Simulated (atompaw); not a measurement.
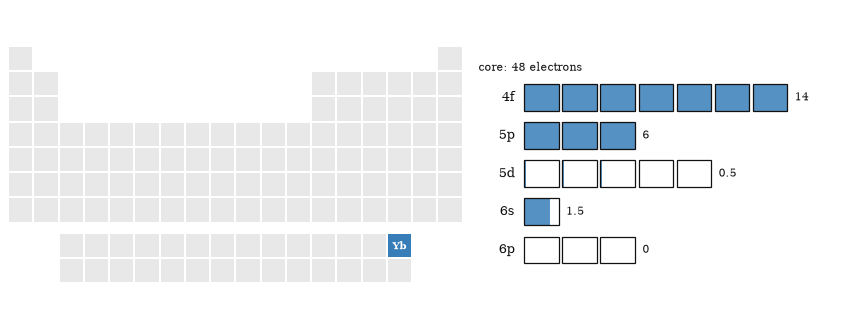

*Left, the place of ytterbium in the periodic table; right, the valence shells of the reference configuration: a box for each of the 2l + 1 orbitals, shaded by the share of the shell that is filled, with the electron count at the right.*

## Yb: pseudopotential generation

- system: ytterbium (Yb, Z = 70), core [Kr] 4d10 5s2, reference valence 4f14 5p6 5d0.5 6s1.5 6p0, valence charge 22.
- method: PAW (atompaw) potential, LDA (PW92), scalar-relativistic, made with atompaw 4.2.0.5

## Input file
```
Yb 70
LDA-PW scalarrelativistic loggrid 2001 logderivrange -4 5 226
6 6 5 4 0 0
6 0 1.5
6 1 0
5 2 0.5
0 0 0
c
c
c
c
c
v
c
c
c
v
v
c
c
v
v
3
2.60 2.20 2.05 2.35
y
0.95
n
n
y
0.4
n
y
1.35
n
custom polynom vanderbiltortho sinc
bessel
2.60
2.60
2.15
2.60
2.60
2.60
0.60
0.60
```

The lines that ask for output files, and the closing END, are left off the end of the input.

Hardware: 1 CPU thread, shared host.

Command:
```bash
atompaw < Yb.input > Yb.log
```

## Output
```
 Completed calculations for Yb (AE)

 Exchange-correlation type: LDA, Perdew-Wang correlation

 Radial integration grid is logarithmic
 r0 =   9.7284957E-05 h =   6.8099470E-03   n =      2001 rmax =   8.0000000E+01

 Scalar relativistic calculation

 AEatom converged in  78 iterations
   nz     =  70.00
   delta  =       1.149210659228E-14

 All Electron Orbital energies:
  n  l      occupancy      energy
  1  0      2.0000000E+00 -4.4975114E+03
  2  0      2.0000000E+00 -7.6206027E+02
  3  0      2.0000000E+00 -1.7171576E+02
  4  0      2.0000000E+00 -3.3725014E+01
  5  0      2.0000000E+00 -4.0311146E+00
  6  0      1.5000000E+00 -2.9904293E-01
  2  1      6.0000000E+00 -6.7187724E+02
  3  1      6.0000000E+00 -1.4453512E+02
  4  1      6.0000000E+00 -2.4798751E+01
  5  1      6.0000000E+00 -2.0103982E+00
  6  1      0.0000000E+00 -8.9468195E-02
  3  2      1.0000000E+01 -1.1138761E+02
  4  2      1.0000000E+01 -1.3051440E+01
  5  2      5.0000000E-01 -5.7972846E-02
  4  3      1.4000000E+01 -2.2237611E-01

 Total energy
   Total                    :   -28102.22973307443317

 ---
 Completed calculations for Yb (SC)

 Exchange-correlation type: LDA, Perdew-Wang correlation

 Radial integration grid is logarithmic
 r0 =   9.7284957E-05 h =   6.8099470E-03   n =      2001 rmax =   8.0000000E+01

 Scalar relativistic calculation

 SCatom converged in   4 iterations
   nz     =  70.00
   delta  =       3.695379321186E-16

 Valence Electron Orbital energies:
  n  l      occupancy      energy
   6  0      1.5000000E+00 -2.9904294E-01
   5  1      6.0000000E+00 -2.0103982E+00
   6  1      0.0000000E+00 -8.9468193E-02
   5  2      5.0000000E-01 -5.7972845E-02
   4  3      1.4000000E+01 -2.2237611E-01

 Total energy
   Total                    :   -28102.22973307549546
   Valence                  :     -921.27452331746133

 PAW parameters:
       lmax =            3
         rc =    2.6027982735444657
        irc =         1498
   rc_shape =    2.2103298560172897
    rc_vloc =    2.0507978645467251
    rc_core =    2.3500436447757203
   Vloc: truncated form - Vps(r)=A.sin(qr)/r for r<rc
   Projector type: polynomial pseudization + Vanderbilt ortho.
   Sinc^2 compensation charge shape zeroed at   2.2103E+00

 Number of basis functions     8
 No.   n  nodes  l      Energy         Cp coeff         Occ
  1    6    5    0   -0.2990429E+00  0.8459644E+03  0.1500000E+01
  2  999    6    0    0.9500000E+00  0.4611883E+02  0.0000000E+00
  3    5    3    1   -0.2010398E+01  0.5441771E+00  0.6000000E+01
  4    6    4    1   -0.8946819E-01  0.8781181E+02  0.0000000E+00
  5    5    2    2   -0.5797285E-01  0.2993696E+04  0.5000000E+00
  6  999    3    2    0.4000000E+00  0.2305298E+03  0.0000000E+00
  7    4    0    3   -0.2223761E+00 -0.9183569E+00  0.1400000E+02
  8  999    1    3    0.1350000E+01 -0.6278692E+01  0.0000000E+00

 Eigenvalues of overlap operator (in the basis of projectors):
    1        4.72284567E-01
    2        9.26514089E-01
    3        1.28351528E+00
    4        1.51037647E+00
    5        9.37963750E+01
    6        1.60394039E+02
    7        7.34331255E+02
    8        3.20274433E+03

 Orbital leakage outside PAW augmentation regions
   orb  is_core?  %out_of_sphere
   1 0    T           0.00
   2 0    T          -0.00
   3 0    T           0.00
   4 0    T           0.00
   5 0    T           0.53
   6 0    F          83.39
   2 1    T           0.00
   3 1    T           0.00
   4 1    T           0.00
   5 1    F           3.42
   6 1    F          96.54
   3 2    T           0.00
   4 2    T           0.00
   5 2    F          66.44
   4 3    F           1.19

 Summary of PAW energies
   Total valence energy     :   -921.27452159340623
   Smooth energy            :    432.87313331348031
   One center               :  -1354.14765490688660
   Smooth kinetic           :    479.43254579173566
   Vloc energy              :    -22.57177507888565
   Smooth exch-corr         :    -32.89989897360639
   One-center xc            :   -535.40985797742132
```

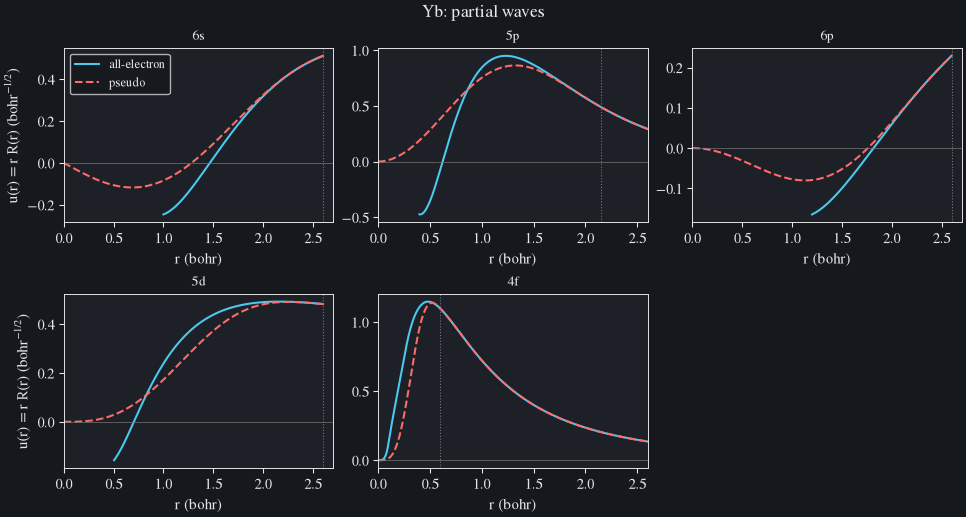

*Pseudo-waves (dashed) against the all-electron radial functions (solid). Dotted lines mark the matching radii. The innermost oscillations of some all-electron curves aren't drawn.*

Pseudo-waves: 6s has a node at about 1.3 bohr; 5p has no node; 6p has a node at about 1.8 bohr; 5d has no node; 4f has no node. A node in 6p is allowed, since a lower shell of the same l is also in the valence. The node in 6s is a flaw: the lowest valence state of a channel should be nodeless.

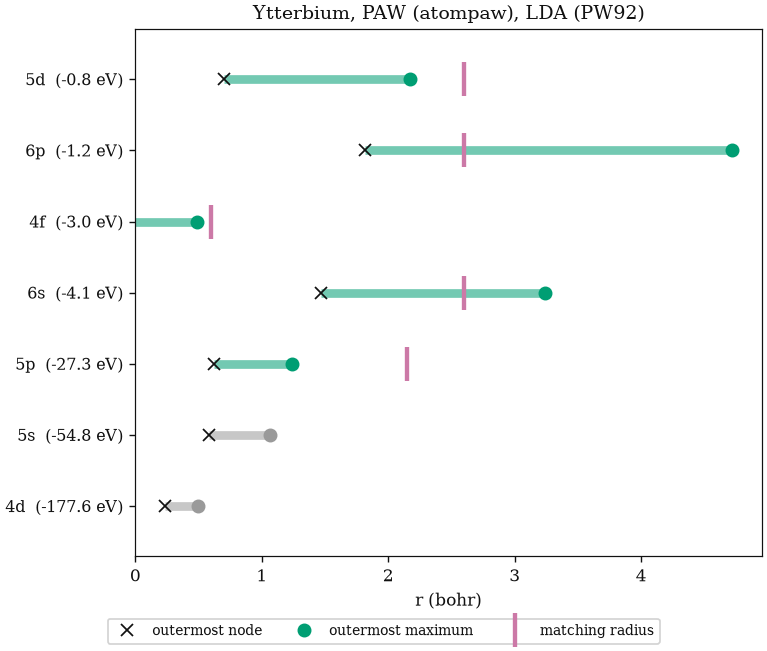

*Outer shells of the all-electron reference atom: each bar runs from the outermost node (or the nucleus) to the outermost maximum of u(r); the tick is the radius chosen for the pseudo-wave. Shells without a tick have no pseudo-wave of their own. Levels, nodes and maxima are from ld1.x, scalar-relativistic.*

- Radii against the shells: 5p: 2.15 bohr, outside the maximum; 6s: 2.60 bohr, between node and maximum; 4f: 0.60 bohr, outside the maximum; 6p: 2.60 bohr, between node and maximum; 5d: 2.60 bohr, outside the maximum.

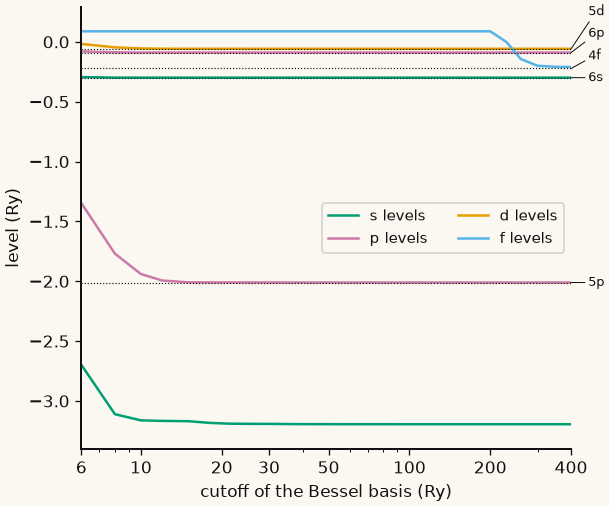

*The pseudo-atom Hamiltonian at the reference potential is diagonalised in spherical Bessel functions (20 bohr box) up to the cutoff. Curves: the lowest levels of each channel that holds a bound state. Dotted lines: the all-electron valence levels.*

- Ghost states: ghost state below the valence levels: s at -43.5 eV. A ghost is a state of the pseudo-atom that lies below a valence level of its channel, or is bound in a channel without one, and matches no all-electron valence level; bound levels above the valence ones can be real empty states. Not every valence level is met: 4f ends 0.012 Ry too high at the highest cutoff, where a miss can come from the basis as well as from the potential. In Ry: s -3.19.
- All-electron valence levels: 6s: -0.30 Ry; 5p: -2.01 Ry; 6p: -0.09 Ry; 5d: -0.06 Ry; 4f: -0.22 Ry.
- Onset of the ghost: the lowest s curve lies clearly below the lowest valence level of its channel already at the lowest cutoff, 6 Ry, and ends at -3.19 Ry.

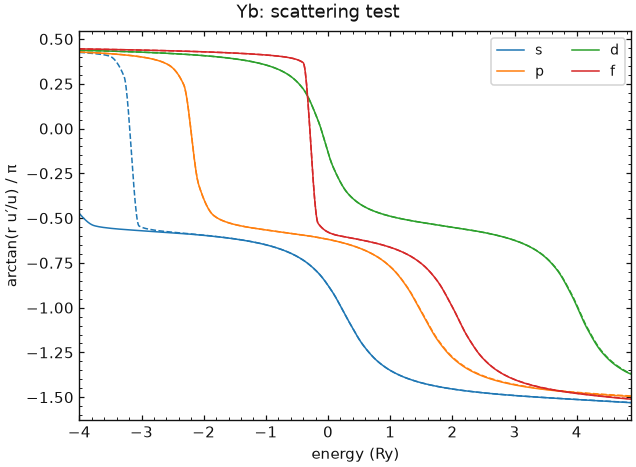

*Unwrapped phase arctan(r u′/u) in units of π against energy, all-electron (solid) and pseudo (dashed); the pseudo phase is matched to the all-electron one at the reference energy. Here u = r R(r). A near-vertical step is a level narrower than the spacing of the points behind the curves.*

- Range over which the phases agree within 0.05 rad: s: from about -2.9 Ry upwards; p: over the whole range drawn; d: over the whole range drawn; f: over the whole range drawn.
- Ghost states: Going away from the reference energies, the phases part by more than π/2 in: s at about -3.2 Ry (below its reference energy, pseudo phase higher, at the flagged ghost). Such a step is either a state that only one of the two atoms has or an ordinary level shifted in energy. The separate test gives: ghost state below the valence levels: s at -43.5 eV.

## Key numbers

- outcome: generated, with a ghost state; the Bessel test doesn't meet the 4f level
- ghost test: ghost state below the valence levels: s at -43.5 eV (spherical-Bessel basis up to 400 Ry, 20 bohr box)
- lowest eigenvalue of the overlap operator S in a Bessel basis (separate test): 0.44 (s channel)
- overlap eigenvalues printed by atompaw (projector basis): 0.472, 0.927, 1.28, 1.51, 93.8, 160, 734, 3.2e+03
- share of each valence orbital outside the PAW sphere: 6s 83 %, 5p 3 %, 6p 97 %, 5d 66 %, 4f 1 %
- range over which the phases arctan(r u′/u) at the test radius agree within 0.05 rad (a looser test near the poles than one of phase shifts): s: from about -2.9 Ry upwards; p: over the whole range computed; d: over the whole range computed; f: over the whole range computed
- valence energy, all-electron and PAW: −921.2745 and −921.2745 Ry
- wall time: 80 s

## Remarks

The potential has a bound ghost state, so it can't be used as it stands. In the spherical-Bessel test 4f stands at −0.210 Ry at the top cutoff of 400 Ry against −0.222 Ry all-electron. No cutoff can be given.
